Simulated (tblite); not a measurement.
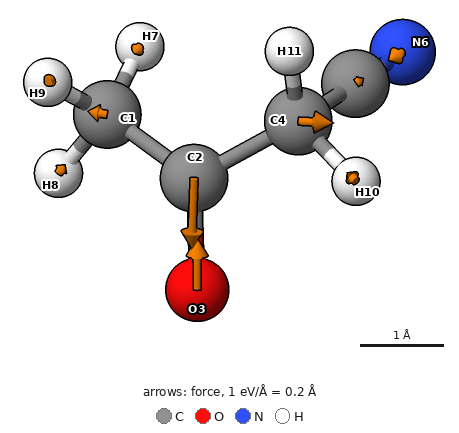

Starting geometry of C₄H₅NO (charge −1, multiplicity 2) with the computed forces as orange arrows. The picture is a ball-and-stick view, seen from a free direction.

All numbers below come from GFN2-xTB geometry optimisation, gas phase in tblite. 

Q: Is this structure relaxed? If not, where do the atoms go?

A: It isn't relaxed: the largest force vector, on a C atom, is 4.68 eV/Å. The final displacements have little in common with the starting forces (cosine between the two patterns 0.18). Over 80 geometry steps the energy falls by 12.0 kcal/mol. The atom that moves furthest after the best rigid fit is an H atom (0.57 Å). By element the largest moves are H 0.57 Å, N 0.31 Å, C 0.24 Å, O 0.17 Å. Near-neighbour distances that change, for instance: C–O 1.380 → 1.278 Å, C–C 1.470 → 1.515 Å, C–H 1.139 → 1.095 Å, C–C 1.488 → 1.519 Å. Among the angles between lasting bonds that change: C–C–N 178.6° → 166.3°, C–C–C 112.6° → 104.3°, C–C–O 115.6° → 122.2°. Groups turn about C–C by about 30°. The run took 0.26 s on 1 thread of Arm Neoverse V2 (shared host).
